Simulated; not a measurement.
Run report: GeH3ClO, nudged elastic band

System: GeH3ClO.
Method: RKS PBE-D4/def2-SVP.

One setting was made poor on purpose. It belongs to a series of runs on one base structure; here: band between the two ends.

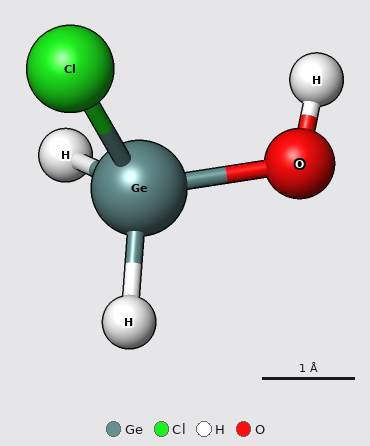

The structure as given in the input (ball-and-stick view, seen at a tilt). Sticks mark near contacts.

## Results in brief

| quantity | value |
| --- | --- |
| outcome | converged |
| highest image above the start | 1.947 eV |
| highest image above the end | 0.356 eV |
| hardware | 1 thread of Arm Neoverse V1, 24 GiB of memory available, shared host |
| wall time | 2.6 min |
| peak memory | 0.14 GiB |

## Notes

A deliberately poor setting: loose force. Whether the highest image is a saddle point, and of what order, was not checked.

## Input
```yaml
crystal:
  periodic: [false, false, false]
  atoms:
    - { symbol: Ge, position_ang: [0.273185, -0.061521, -0.016552] }
    - { symbol: Cl, position_ang: [0.460509, 0.095391, 2.153502] }
    - { symbol: H, position_ang: [1.668855, 0.087411, -0.652196] }
    - { symbol: O, position_ang: [-0.656107, 1.331379, -0.644178] }
    - { symbol: H, position_ang: [-1.561787, 1.347316, -0.28172] }
    - { symbol: H, position_ang: [-0.448755, -1.406877, -0.289956] }
basis:
  gaussian: { orbitals: def2-SVP }
hamiltonian:
  xc: pbe
  dispersion: d4
neb:
  order_check: false
  images: 7
  f_tol: 0.2
  max_iterations: 60
  final_atoms:
    - { symbol: Ge, position_ang: [-0.16499955, -0.37275241, -0.98327217] }
    - { symbol: Cl, position_ang: [1.41153973, -0.10689317, 1.5159112] }
    - { symbol: H, position_ang: [2.38208565, 0.49252467, 0.89175916] }
    - { symbol: O, position_ang: [-0.97560719, 1.25785859, -0.90808208] }
    - { symbol: H, position_ang: [-1.73203874, 1.26045047, -0.29146795] }
    - { symbol: H, position_ang: [-1.1850799, -1.13808914, 0.04405184] }
  initial_path:
    images:
      - { positions_ang: [[0.273185, -0.061521, -0.016552], [0.460509, 0.095391, 2.153502], [1.668855, 0.087411, -0.652196], [-0.656107, 1.331379, -0.644178], [-1.561787, 1.347316, -0.28172], [-0.448755, -1.406877, -0.289956]] }
      - { positions_ang: [[0.20514877, -0.04602792, -0.01273517], [0.68595132, 0.07130367, 2.11499701], [1.68738553, 0.06790358, -0.44738144], [-0.70306664, 1.35920548, -0.62802558], [-1.62175807, 1.31239518, -0.41071245], [-0.5177609, -1.37168099, -0.34724238]] }
      - { positions_ang: [[0.13711255, -0.03053485, -0.00891834], [0.91139363, 0.04721634, 2.07649203], [1.70591606, 0.04839617, -0.24256688], [-0.75002629, 1.38703196, -0.61187315], [-1.68172915, 1.27747436, -0.5397049], [-0.5867668, -1.33648499, -0.40452876]] }
      - { positions_ang: [[0.06907632, -0.01504177, -0.00510151], [1.13683595, 0.02312901, 2.03798704], [1.72444658, 0.02888875, -0.03775232], [-0.79698593, 1.41485845, -0.59572073], [-1.74170022, 1.24255355, -0.66869735], [-0.6557727, -1.30128898, -0.46181514]] }
      - { positions_ang: [[0.0010401, 0.00045131, -0.00128468], [1.36227826, -0.00095832, 1.99948206], [1.74297711, 0.00938133, 0.16706224], [-0.84394557, 1.44268493, -0.57956831], [-1.8016713, 1.20763273, -0.79768979], [-0.7247786, -1.26609298, -0.51910152]] }
      - { positions_ang: [[-0.04046981, -0.09284962, -0.24678156], [1.37459363, -0.02744203, 1.87858934], [1.90275424, 0.13016717, 0.34823647], [-0.87686098, 1.39647834, -0.66169675], [-1.78426316, 1.22083716, -0.67113433], [-0.83985393, -1.23409202, -0.37831318]] }
      - { positions_ang: [[-0.08197973, -0.18615055, -0.49227843], [1.386909, -0.05392574, 1.75769663], [2.06253138, 0.250953, 0.5294107], [-0.90977638, 1.35027176, -0.74382519], [-1.76685502, 1.2340416, -0.54457887], [-0.95492925, -1.20209106, -0.23752484]] }
      - { positions_ang: [[-0.12348964, -0.27945148, -0.7377753], [1.39922436, -0.08040946, 1.63680391], [2.22230851, 0.37173883, 0.71058493], [-0.94269179, 1.30406517, -0.82595363], [-1.74944688, 1.24724603, -0.41802341], [-1.07000457, -1.1700901, -0.0967365]] }
      - { positions_ang: [[-0.16499955, -0.37275241, -0.98327217], [1.41153973, -0.10689317, 1.5159112], [2.38208565, 0.49252467, 0.89175916], [-0.97560719, 1.25785859, -0.90808208], [-1.73203874, 1.26045047, -0.29146795], [-1.1850799, -1.13808914, 0.04405184]] }
```

Command:
```bash
dft run input.yaml --threads 1 --pin off --max-ram 2048MiB --backend cpu --events-out ev --progress --plain --runs-dir out
```

## The program's output
```
Engine: dft, aarch64-unknown-linux-gnu
Functional definition: PBE
  parameter kappa = 0.804
  parameter beta = 0.06672455060314922
  exchange = pbe_x(kappa = kappa, mu = beta*pi^2/3)
  correlation = pbe_c(beta = beta)
863 factors; their error is unknown
mean field evaluation 1: about -71104.0510 eV, gradient 5.8e1 eV
mean field evaluation 2: about -71047.5016 eV, gradient 1.6e2 eV
mean field evaluation 4: about -71109.4378 eV, gradient 1.2e1 eV
mean field evaluation 8: about -71109.7106 eV, gradient 1.4e-1 eV
mean field evaluation 16: about -71109.6595 eV, gradient 3.1e-5 eV
mean field -71109.65946281 eV, -2613.2317853999 hartree, gradient 3.1e-5 eV, S^2 0.000000; 0 other end points of the search recorded, 0 dependent functions left out
the calculation of the forces begins
reference -71109.65949174 eV, -2613.2317864629 hartree; 30, 30 occupied and 49, 49 virtual orbitals, 863 factors
863 factors; their error is unknown
mean field evaluation 32: about -71108.0674 eV, gradient 9.2e-4 eV
mean field -71108.06739325 eV, -2613.1732779227 hartree, gradient 3.3e-5 eV, S^2 0.000000; 0 other end points of the search recorded, 0 dependent functions left out
[... from here on the field's lines of each further geometry are left out, up to the last ...]
NEB iter   1: max|band force component| = 6.070e0 eV/Å  barrier→ = 3.3213 eV  barrier← = 1.7308 eV  Δτ_max = 0.2000 Å  (233 SCF iters)
NEB iter   2: max|band force component| = 2.323e0 eV/Å  barrier→ = 2.3494 eV  barrier← = 0.7588 eV  Δτ_max = 0.2000 Å  (206 SCF iters)
NEB iter   3: max|band force component| = 7.752e-1 eV/Å  barrier→ = 1.9606 eV  barrier← = 0.3701 eV  Δτ_max = 0.1954 Å  (202 SCF iters)
NEB iter   4: max|band force component| = 1.224e0 eV/Å  barrier→ = 2.0513 eV  barrier← = 0.4608 eV  Δτ_max = 0.1007 Å  (195 SCF iters)
NEB iter   5: max|band force component| = 7.926e-1 eV/Å  barrier→ = 1.9646 eV  barrier← = 0.3741 eV  Δτ_max = 0.0975 Å  (184 SCF iters)
NEB iter   6: max|band force component| = 6.048e-1 eV/Å  barrier→ = 1.8773 eV  barrier← = 0.2868 eV  Δτ_max = 0.0993 Å  (188 SCF iters)
NEB iter   7: max|band force component| = 7.427e-1 eV/Å  barrier→ = 1.8309 eV  barrier← = 0.2403 eV  Δτ_max = 0.0498 Å  (185 SCF iters)
NEB iter   8: max|band force component| = 5.889e-1 eV/Å  barrier→ = 1.8433 eV  barrier← = 0.2527 eV  CI = image 4  Δτ_max = 0.1021 Å  (175 SCF iters)
NEB iter   9: max|band force component| = 4.224e-1 eV/Å  barrier→ = 1.9255 eV  barrier← = 0.3350 eV  CI = image 4  Δτ_max = 0.1079 Å  (179 SCF iters)
NEB iter  10: max|band force component| = 3.861e-1 eV/Å  barrier→ = 1.9599 eV  barrier← = 0.3693 eV  CI = image 4  Δτ_max = 0.0296 Å  (177 SCF iters)
NEB iter  11: max|band force component| = 2.015e-1 eV/Å  barrier→ = 1.9488 eV  barrier← = 0.3583 eV  CI = image 4  Δτ_max = 0.0296 Å  (173 SCF iters)
the calculation of the forces begins
reference -71108.05236182 eV, -2613.1727255280 hartree; 30, 30 occupied and 49, 49 virtual orbitals, 863 factors
863 factors; their error is unknown
mean field evaluation 736: about -71107.7657 eV, gradient 1.2e-1 eV
mean field -71107.71262363 eV, -2613.1602403796 hartree, gradient 2.2e-5 eV, S^2 0.000000; 1 other end points of the search recorded, 0 dependent functions left out
the calculation of the forces begins
reference -71107.71265266 eV, -2613.1602414464 hartree; 30, 30 occupied and 49, 49 virtual orbitals, 863 factors
NEB iter  12: max|band force component| = 1.359e-1 eV/Å  barrier→ = 1.9469 eV  barrier← = 0.3564 eV  CI = image 4  Δτ_max = 0.0000 Å  (362 SCF iters)
```

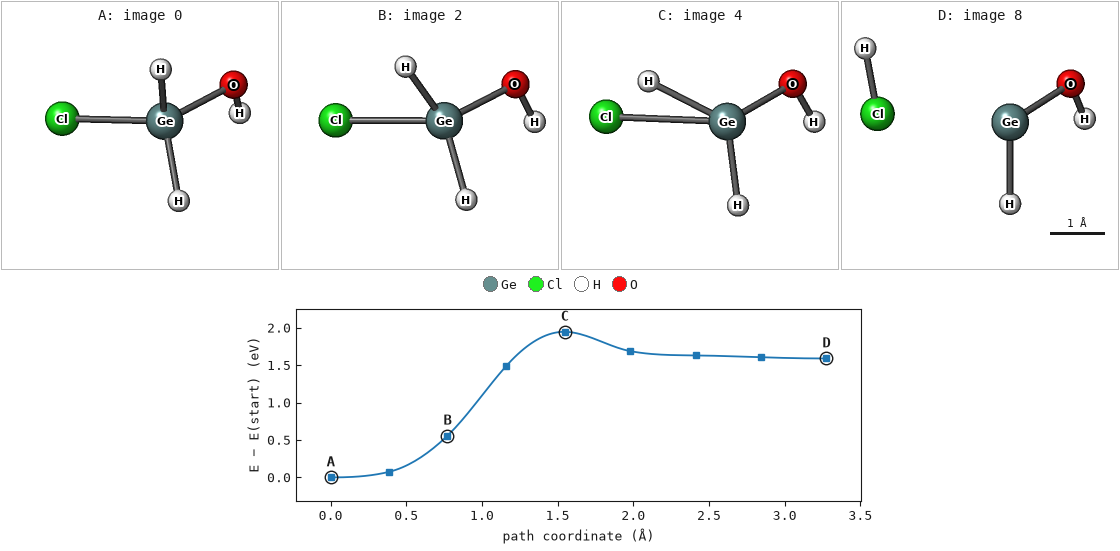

Images of the last band (counted from 0; ball-and-stick, seen at a tilt) above the energy along the path; the line is a cubic interpolation that uses the forces. The highest image is number 4, 1.947 eV above the start and 0.356 eV above the end (the climbing image); the end lies 1.591 eV above the start. The path is 3.28 Å long. The band converged in 12 iterations.

```
Total energy: -71107.81907514 eV, -2613.1641524004 hartree
Atom 0 at     0.237511    -0.051854    -0.514006 Å, force     0.016375     0.074485    -0.021697 eV/Å
Atom 1 at     1.119158    -0.017747     1.929609 Å, force     0.017026     0.001823    -0.010174 eV/Å
Atom 2 at     1.647663     0.126510     0.327341 Å, force    -0.032540    -0.015496     0.015339 eV/Å
Atom 3 at    -0.795059     1.411062    -0.674421 Å, force    -0.020006    -0.136907     0.036809 eV/Å
Atom 4 at    -1.721840     1.194515    -0.449427 Å, force     0.011491     0.077653    -0.025483 eV/Å
Atom 5 at    -0.751534    -1.269387    -0.350195 Å, force     0.007654    -0.001557     0.005206 eV/Å
Dipole moment:    -0.310576    -0.201276    -0.369028 e Å
this run last wrote the band of iteration 12 to [file]
```

## The last band as extended XYZ (Å, eV, eV/Å)
```
6
Properties=species:S:1:pos:R:3:forces:R:3 image=0 energy=-71109.76599
Ge    0.2732   -0.0615   -0.0166    0.0069  -0.0077  -0.0007
Cl    0.4605    0.0954    2.1535   -0.0020   0.0015   0.0043
H     1.6689    0.0874   -0.6522    0.0001   0.0021  -0.0029
O    -0.6561    1.3314   -0.6442    0.0031   0.0015  -0.0020
H    -1.5618    1.3473   -0.2817   -0.0061   0.0018   0.0016
H    -0.4488   -1.4069   -0.2900   -0.0019   0.0008  -0.0003
6
Properties=species:S:1:pos:R:3:forces:R:3 image=1 energy=-71109.69134
Ge    0.2566   -0.0355   -0.0009    0.0518  -0.0005   0.1425
Cl    0.6657    0.0311    2.1453   -0.2834   0.0266   0.1388
H     1.6985    0.0972   -0.5080   -0.0553  -0.0175  -0.4226
O    -0.6742    1.3726   -0.6031    0.0851   0.0033   0.0888
H    -1.6307    1.2368   -0.4604    0.0503   0.0264   0.0204
H    -0.5800   -1.3090   -0.3040    0.1515  -0.0382   0.0320
6
Properties=species:S:1:pos:R:3:forces:R:3 image=2 energy=-71109.20811
Ge    0.2283   -0.0379   -0.0918    0.0549   0.0562   0.9966
Cl    0.8438    0.0052    2.0541   -0.7928  -0.0062   0.3877
H     1.7352    0.1170   -0.2255    0.1288  -0.0050  -1.4387
O    -0.7253    1.3748   -0.6588    0.1869  -0.0791   0.1508
H    -1.6731    1.2184   -0.4716    0.1026   0.0533  -0.0441
H    -0.6730   -1.2844   -0.3376    0.3197  -0.0192  -0.0523
6
Properties=species:S:1:pos:R:3:forces:R:3 image=3 energy=-71108.27843
Ge    0.2259   -0.0468   -0.2832   -0.0073   0.1046   1.3463
Cl    0.9860   -0.0080    1.9827   -0.8267  -0.0567   0.3225
H     1.7103    0.1283    0.0611    0.3607   0.0333  -1.5263
O    -0.7644    1.3947   -0.6810    0.1458  -0.0940   0.0445
H    -1.6999    1.2057   -0.4628    0.0715   0.0740  -0.0520
H    -0.7220   -1.2809   -0.3480    0.2560  -0.0611  -0.1350
6
Properties=species:S:1:pos:R:3:forces:R:3 image=4 energy=-71107.81905
Ge    0.2375   -0.0519   -0.5140    0.0164   0.0745  -0.0217
Cl    1.1192   -0.0177    1.9296    0.0170   0.0018  -0.0102
H     1.6477    0.1265    0.3273   -0.0325  -0.0155   0.0153
O    -0.7951    1.4111   -0.6744   -0.0200  -0.1369   0.0368
H    -1.7218    1.1945   -0.4494    0.0115   0.0777  -0.0255
H    -0.7515   -1.2694   -0.3502    0.0077  -0.0016   0.0052
6
Properties=species:S:1:pos:R:3:forces:R:3 image=5 energy=-71108.07699
Ge    0.1819   -0.0979   -0.7615   -0.0222  -0.0101  -0.2494
Cl    1.3294    0.0087    1.8801    0.1731   0.0032  -0.0465
H     1.6967    0.1096    0.5632    0.0307   0.0019   0.3188
O    -0.8436    1.3879   -0.7179   -0.0509  -0.0560  -0.0340
H    -1.7473    1.2040   -0.3991   -0.0457   0.0160   0.0152
H    -0.8811   -1.2193   -0.2959   -0.0850   0.0451  -0.0042
6
Properties=species:S:1:pos:R:3:forces:R:3 image=6 energy=-71108.13473
Ge    0.0522   -0.1602   -0.8527   -0.0013  -0.0055  -0.0017
Cl    1.4999    0.0175    1.8693   -0.0008  -0.0068   0.0220
H     2.0048    0.1434    0.6659    0.0295   0.0066  -0.0060
O    -0.9476    1.3498   -0.8083    0.0105   0.0197  -0.0247
H    -1.8226    1.2074   -0.4012   -0.0235  -0.0104   0.0132
H    -1.0508   -1.1648   -0.2041   -0.0144  -0.0036  -0.0027
6
Properties=species:S:1:pos:R:3:forces:R:3 image=7 energy=-71108.15923
Ge   -0.0577   -0.2479   -0.9099   -0.0164  -0.0097  -0.0095
Cl    1.4374    0.0161    1.7024   -0.0256  -0.0137  -0.0171
H     2.3208    0.2520    0.7800    0.0567   0.0212   0.0229
O    -1.0011    1.3064   -0.8677   -0.0037  -0.0050  -0.0053
H    -1.8307    1.2166   -0.3621   -0.0002   0.0023   0.0062
H    -1.1328   -1.1500   -0.0737   -0.0108   0.0049   0.0029
6
Properties=species:S:1:pos:R:3:forces:R:3 image=8 energy=-71108.17543
Ge   -0.1650   -0.3728   -0.9833   -0.0065   0.0114   0.0052
Cl    1.4115   -0.1069    1.5159    0.0231   0.0133  -0.0164
H     2.3821    0.4925    0.8918   -0.0239  -0.0122   0.0149
O    -0.9756    1.2579   -0.9081   -0.0044  -0.0129   0.0056
H    -1.7320    1.2605   -0.2915    0.0127   0.0001  -0.0062
H    -1.1851   -1.1381    0.0441   -0.0010   0.0004  -0.0031
```
